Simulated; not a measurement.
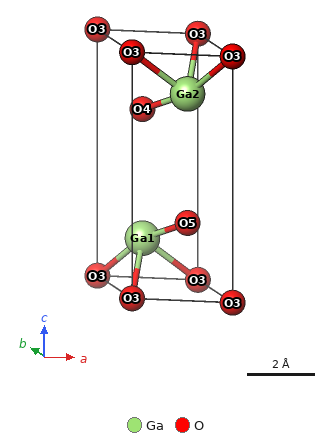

The structure (ball-and-stick view of the cell of the calculation, seen slightly off an axis; atoms are numbered from 1 in the order of the input).

Single-point calculation, with input and output: Ga$_{2}$O$_{3}$

- system: Ga$_{2}$O$_{3}$ (5 atoms in the cell)
- method: DFT, PBE, plane waves, PAW, no spin polarisation

The structure was built on a prototype by a generator. The geometry comes from this level: PBE. It belongs to a series of runs on one base structure; here: volume +6%. Figures and captions count atoms from 1; the log counts them from 0 in places.

**What the program printed**
```
scf.n_extra_bands = 5 over 22 filled bands (N_el = 44.0): the run solves 27 bands
Engine: dft, aarch64-unknown-linux-gnu
Pseudopotentials: kind: paw
Pseudopotential: Ga, paw, valence charge 13, recommended cutoff 420 eV (normal), Ga.paw
Pseudopotential: O, paw, valence charge 6, recommended cutoff 420 eV (normal), O.paw
Functional definition: PBE
  parameter kappa = 0.804
  parameter beta = 0.06672455060314922
  exchange = pbe_x(kappa = kappa, mu = beta*pi^2/3)
  correlation = pbe_c(beta = beta)
Crystal: 5 atoms, lattice volume = 63.034 Å³
Basis set: ecut = 420 eV, 1225 PW (Γ), exchange–correlation on 48×48×108 points (8 copies of the dense FFT grid, shifted against one another)
Bands: 27, of which v1, the nominal top of the filled ones, is band 22 counted from 1 (21 counted from 0)
Symmetry: 12 space group operations
Space group: P-3m1 (ITA 164), of the structure as read, at distance tolerance 4.0e-5 Å
k-points: 43 of 324
Non-local potential: Ga, projectors of the file, l = 0: 2, l = 1: 2, l = 2: 3, l = 3: 1
Non-local potential: O, projectors of the file, l = 0: 2, l = 1: 2, l = 2: 1
PAW form: soft (Blöchl's): semilocal exchange-correlation on the pseudo side does not see the compensation charge
PAW one-centre angular grid: Ga, 590 points (default); XC on 64 Gauss nodes
PAW one-centre angular grid: O, 110 points (default); XC on 64 Gauss nodes
Initial density: superposition of atomic densities (neutral atoms: chi_scale 0, normalization atom), corrected by the library's trained network
Initial wavefunctions: pseudopotential atomic-orbital guess
Functional: x = pbe(κ = 0.804, μ = 0.2195149727645171), c = pbe(β = 0.06672455060314922)
SCF iter   1: F=—  HF=-9269.223819 eV  |F-HF|=—  |Δ(HF+E_count)|=         —  Δρ=6.42e-3  dr2=6.46e-2  ethr=1.77e-3  ⟨swp⟩=5.1  Hψ=4120  notcnv=0  defer=129
preconditioner: auto → Resta (q_TF=auto, 2.570 Å⁻¹)  ε∞=4.4  [insulator: Δε(μ)=2.165 eV  Ē_g=16.879 eV  n_scr=24 (ndim 8)  ℏωp=31.0 eV  f_vac=0.170  ε∞_Penn≈4.4]
SCF iter   2: F=—  HF=-9269.212186 eV  |F-HF|=—  |Δ(HF+E_count)|=   1.16e-2  Δρ=4.36e-3  dr2=9.57e-3  ethr=1.47e-4  ⟨swp⟩=2.3  Hψ=1984  notcnv=0  defer=129
SCF iter   3: F=—  HF=-9269.210082 eV  |F-HF|=—  |Δ(HF+E_count)|=   2.10e-3  Δρ=1.18e-3  dr2=3.68e-3  ethr=2.18e-5  ⟨swp⟩=2.0  Hψ=1585  notcnv=0  defer=129
SCF iter   4: F=—  HF=-9269.209270 eV  |F-HF|=—  |Δ(HF+E_count)|=   8.12e-4  Δρ=6.20e-4  dr2=7.82e-4  ethr=8.36e-6  ⟨swp⟩=2.5  Hψ=1440  notcnv=0  defer=129
SCF iter   5: F=—  HF=-9269.209056 eV  |F-HF|=—  |Δ(HF+E_count)|=   2.14e-4  Δρ=2.04e-4  dr2=5.62e-5  ethr=1.78e-6  ⟨swp⟩=2.1  Hψ=1680  notcnv=0  defer=129
SCF iter   6: F=—  HF=-9269.209059 eV  |F-HF|=—  |Δ(HF+E_count)|=   2.99e-6  Δρ=4.53e-5  dr2=2.38e-6  ethr=1.28e-7  ⟨swp⟩=2.5  Hψ=1825  notcnv=0  defer=73
SCF iter   7: F=—  HF=-9269.209060 eV  |F-HF|=—  |Δ(HF+E_count)|=   7.97e-7  Δρ=2.57e-5  dr2=3.47e-7  ethr=5.41e-9  ⟨swp⟩=2.0  Hψ=1935  notcnv=0  defer=81
SCF iter   8: F=-9269.209060 eV  HF=-9269.209060 eV  |F-HF|=3.48e-8  |Δ(HF+E_count)|=   7.62e-9  Δρ=6.55e-6  dr2=2.83e-8  ethr=2.27e-10  ⟨swp⟩=11.0  Hψ=6294  notcnv=0
SCF 1 converged in 8 iterations: F = -9269.209060 eV  dr2 = 2.83e-8
  greatest PAW one-centre occupation: 0.997 electrons in one spin orbital (limit 2), on the Ga atom at site 1 (counted from 0), in its partial waves of l = 2
```

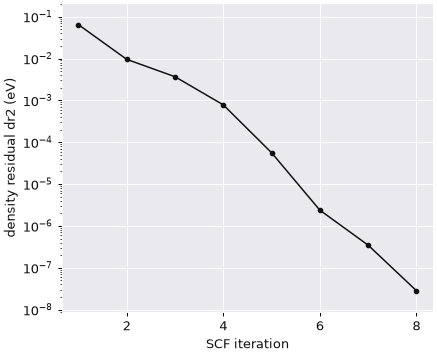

Convergence of the self-consistent field: density residual dr2 against the SCF iteration. The residual falls at every step.

```
SCF converged after 8 iterations
Free energy (F): -9269.209060 eV
Harris-Foulkes:  -9269.209060 eV  (|F-HF|=3.48e-8)
Internal energy: -9269.209060 eV  (E = F + TS)
E sigma→0 (E₀):  -9269.209060 eV
Fermi energy:    5.345085 eV
--- Per-component energies (eV) ---
  E_band       = -162.932795
  E_kinetic    = 751.556341
  E_local      = -5937.601003  (includes V_loc(G=0)·N_el)
  E_nonlocal   = 1008.651256
  E_hartree    = 2683.416262
  E_xc         = -353.981045
  E_vxc        = -391.982995  (∫ρ·V_xc dr)
  E_paw        = -4469.664050  (= ΣΔE_a)
  E_vpaw       = -960.401175  (= ΣTr[D̂ρ^β])
  E_aug_tail   = 0.006983  (compensation charges beyond the density's cutoff)
  E_ewald      = -2951.593804
  E_smearing   = -0.000000  (= −TS)
  E_closure    = -0.000000  (closes the sum)
  Σ components = -9269.209060   (vs F -9269.209060, Δ=0.00e0)
--- Forces (eV/Å), atoms counted from 1 ---
  atom   1  Ga    -0.00000000     0.00000000     0.09844864
  atom   2  Ga     0.00000000     0.00000000    -0.09844864
  atom   3  O      0.00000000     0.00000000     0.00000000
  atom   4  O     -0.00000000     0.00000000     0.53820344
  atom   5  O      0.00000000    -0.00000000    -0.53820344
  max |Σ_I F_I| component: 9.25e-18 eV/Å
--- Stress (GPa, compression-positive) ---
       -9.581347      -0.000000       0.000000
       -0.000000      -9.581347      -0.000000
        0.000000      -0.000000      -5.385723
  P = ⅓ Tr σ = -8.1828 GPa (-81.828 kbar)
--- Band table (eV; the first three rows and the last of 43) ---
  k-point 0: bands = ["-12.7396", "-12.1879", "-10.9557", "-7.6262", "-7.6262", "-7.5929", "-7.5929", "-7.4099", "-7.3905", "-7.3853", "-7.3853", "-7.3587", "-7.3587", "0.5709", "2.7414", "4.4677", "4.4677", "4.4856", "4.4856", "4.8057", "4.8057", "5.3267", "7.4957", "10.1731", "11.5669", "15.9868", "16.0540"]
  k-point 1: bands = ["-12.7293", "-12.2059", "-10.9468", "-7.6263", "-7.6263", "-7.5928", "-7.5928", "-7.4072", "-7.3932", "-7.3853", "-7.3853", "-7.3587", "-7.3587", "0.5279", "2.8946", "4.4691", "4.4691", "4.4844", "4.4844", "4.8056", "4.8056", "5.0595", "7.7875", "9.9631", "11.6386", "15.3558", "16.9668"]
  k-point 2: bands = ["-12.7183", "-12.2244", "-10.9381", "-7.6265", "-7.6265", "-7.5928", "-7.5928", "-7.4024", "-7.3980", "-7.3852", "-7.3852", "-7.3587", "-7.3587", "0.4882", "3.0714", "4.4702", "4.4702", "4.4828", "4.4828", "4.7958", "4.8052", "4.8052", "8.0897", "9.7254", "11.6998", "15.1241", "17.2442"]
  k-point 42: bands = ["-11.6008", "-11.6008", "-10.8974", "-7.5533", "-7.4639", "-7.4639", "-7.4133", "-7.3795", "-7.3795", "-7.3615", "-7.1937", "-6.6750", "-6.6750", "-0.0607", "-0.0607", "0.8438", "2.0597", "2.4608", "2.4608", "4.6280", "4.6280", "4.7579", "11.5871", "11.5871", "15.0168", "15.8861", "15.8861"]
```

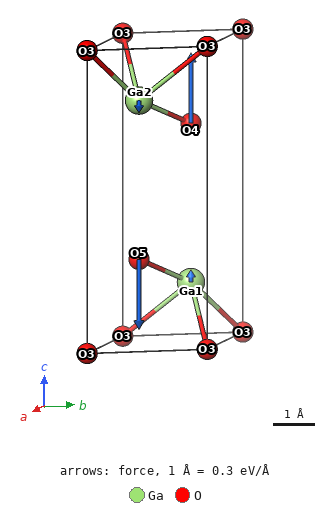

Forces on the atoms as blue arrows (ball-and-stick view of the cell of the calculation, seen slightly off an axis; atoms are numbered from 1 in the order of the input). The largest act on O4, O5 (0.54 eV/Å). The geometry is not a stationary point of this energy.

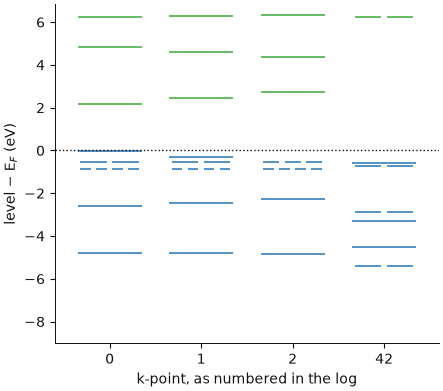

Kohn–Sham levels near the Fermi level (dotted) at the few k-points that the log prints; levels within 0.02 eV of each other stand side by side. Among these points the highest filled and lowest empty levels are 2.17 eV apart; the gap on the full mesh, 2.15 eV, has an edge at a point that isn't printed.

This output came from the following input.

**The input**
```yaml
crystal:
  lattice:
    - [3.0838860103, 0.0, 0.0]
    - [-1.5419430052, 2.6707236273, 0.0]
    - [0.0, 0.0, 7.6532774886]
  atoms:
    - { symbol: Ga, position: [0.3333333333, 0.6666666667, 0.1886535957] }
    - { symbol: Ga, position: [0.6666666667, 0.3333333333, 0.8113464043] }
    - { symbol: O, position: [0.0, 0.0, 0.0] }
    - { symbol: O, position: [0.3333333333, 0.6666666667, 0.7129019997] }
    - { symbol: O, position: [0.6666666667, 0.3333333333, 0.2870980003] }
kpoints:
  mp_grid: { grid: [9, 9, 4] }
hamiltonian:
  xc: pbe
scf:
  occupations: { method: fixed }
  n_extra_bands: 5
output:
  forces: true
  stress: true
  eigenvalues: true
```

Launched with:
```bash
dft run input.yaml --threads 2 --pin off --max-ram 3686MiB --backend cpu --events-out ev --progress --plain --runs-dir out
```

**Key numbers**

```json
{"quantity": "outcome", "value": "converged"}
{"quantity": "space group (tolerance 0.01 Å)", "value": "P-3m1 (164)"}
{"quantity": "electrons treated", "value": "44"}
{"quantity": "free energy", "value": "−9269.2091 eV"}
{"quantity": "Fermi energy", "value": "5.345 eV"}
{"quantity": "gap on the k-point mesh", "value": "2.15 eV"}
{"quantity": "pressure", "value": "−8.18 GPa"}
{"quantity": "largest force (length of the vector)", "value": "0.538 eV/Å"}
{"quantity": "hardware", "value": "2 threads of Arm Neoverse V2, 24 GiB of memory available, shared host"}
{"quantity": "wall time", "value": "2 s (CPU time 3.8 s)"}
{"quantity": "peak memory", "value": "0.34 GiB"}
```

**Notes**

The cell is under a tension of 8.2 GPa at this level, so it is not at its equilibrium volume.
